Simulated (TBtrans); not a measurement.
# Alkanedithiol-8 between adatoms on two Ag(111) faces, 3 x 3 cell: one junction, two ways to compute it

The conductance of alkanedithiol-8 between adatoms on two Ag(111) faces, 3 x 3 cell, counted for one cell of the surface net, at zero bias, for electrons of each energy, on one geometry (PBE, SIESTA), by DZP basis; SZP basis. SZ, SZP and DZP are atomic-orbital bases of growing size. The atoms stand where they were built, without relaxation. Both spins are treated alike.

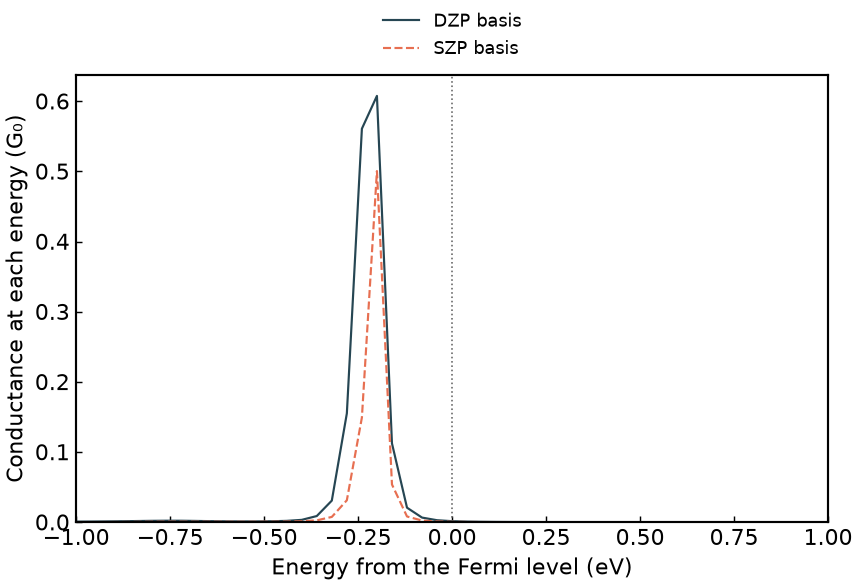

| run | conductance at the Fermi level (G₀ = 2e²/h) |
| --- | --- |
| DZP basis | 0.00142 |
| SZP basis | 0.000477 |

At the Fermi level the largest conductance, 0.00142 G₀ (DZP basis), is 3.0 times the smallest, 0.000477 G₀ (SZP basis). The largest difference from the first one anywhere in the window is 0.41 G₀. Peaks and dips narrower than the step between energies can be missed or misdrawn.

Measured cost of this study's runs, whether or not they are used above (TBtrans, transmission, PBE, Ag37H8C4S, 100 atoms, k-mesh 4×4×2, transverse mesh 4×4), all on 8 MPI ranks of Arm Neoverse V2, shared host:

| basis | wall time |
| --- | --- |
| DZP | 14 min |
| SZP | 4.4 min |

Each time is that of one step. Some steps read the files of earlier runs, which need not all be listed here.
